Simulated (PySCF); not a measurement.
## Electronic structure of C₄H₄F₂O₃ (SMILES O=C1OC[C@H](C(F)F)O1) in real space

Input

```
{"job": {"kind": "nmr", "xc": "PBE0", "basis": "pcSseg-1"}, "charge": 0, "multiplicity": 1}
O      2.609622     1.367152    -0.947718
C      1.747375     0.719829    -0.467178
O      1.718201    -0.616276    -0.409837
C      0.550730    -1.073079     0.239364
C     -0.224234     0.225789     0.555568
C     -1.566001     0.333062    -0.190463
F     -2.483104    -0.446322     0.425010
F     -1.463650    -0.121268    -1.455066
O      0.641981     1.247223     0.124312
H      0.833173    -1.621469     1.141691
H      0.001438    -1.733370    -0.437504
H     -0.432092     0.351822     1.624649
H     -1.937828     1.367393    -0.220556
```

Run with:

```sh
OMP_NUM_THREADS=1 python probes_run.py task.json out
```

Geometry: GFN2-xTB.

These are results of PBE0/pcSseg-1, SCF density, gas phase, non-relativistic in PySCF, not measurements.

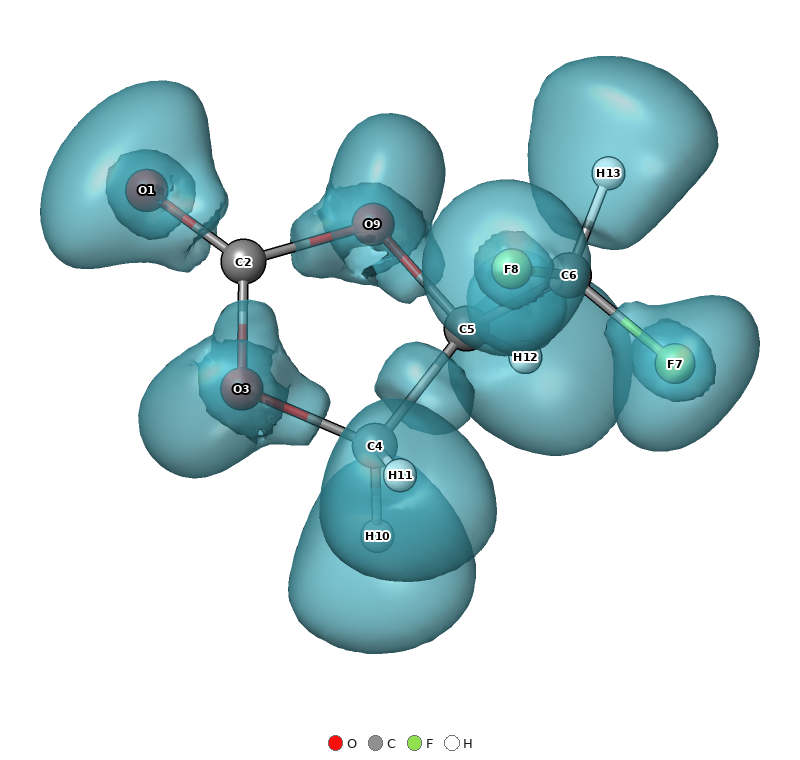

Figure 1. Isosurface of the ELF at 0.75 (cyan), seen at a tilt. Only the valence region is drawn (cores and ρ < 0.01 e/Å³ removed).

> Identify the bonds, lone pairs and shells in this picture.

At this value the surface marks out two regions between bonded C–C atoms (shared pairs), four regions around hydrogen nuclei, two regions on F in which the atom's valence shell and bonds are merged and three regions on O in which the atom's valence shell and bonds are merged. Profiles from the grid: C–O (1.18 Å): the ELF peaks at about 0.85 between the atoms: a multiple bond. C–F (1.35 Å): the ELF peaks at about 0.85 between the atoms, as expected for a shared but strongly polarised pair.

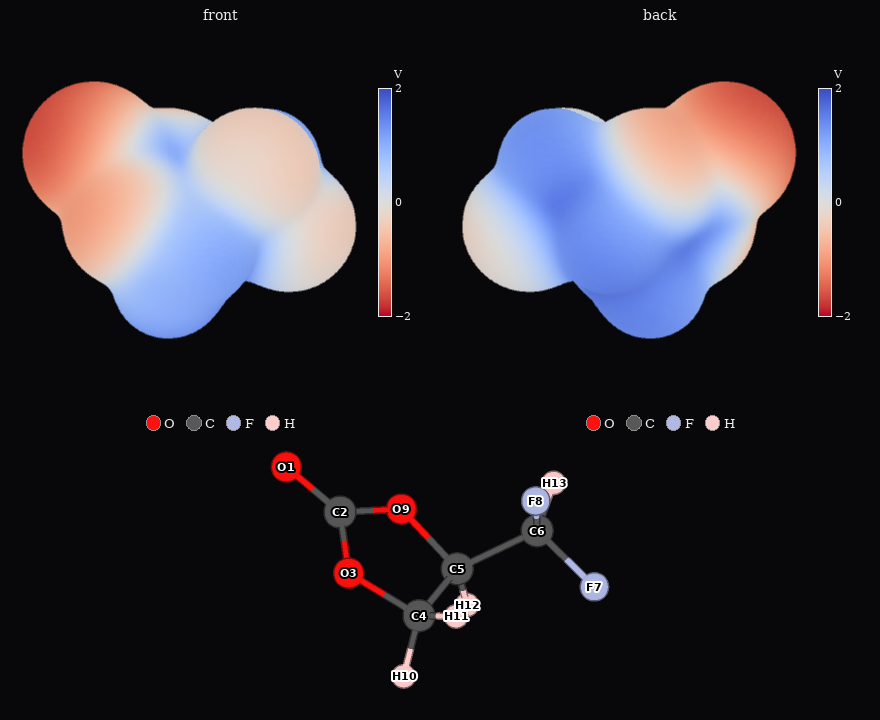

Figure 2. The electrostatic potential painted on the density surface at 0.001 e/bohr³, seen from the front and from behind; red is negative and blue positive. The bare structure is drawn below in the same view.

> Describe the electrostatic potential map.

The most negative region (about −1.6 V) lies over O1, the most positive (about +1.5 V) over the C and H atoms. O1 is a likely acceptor of a hydrogen bond.

The PBE0/pcSseg-1 NMR shielding run behind this (13 atoms in its input) took 28 s (wall time) on one thread of Intel Xeon Platinum 8488C, with a peak memory of 0.77 GiB. The host was shared with other jobs.
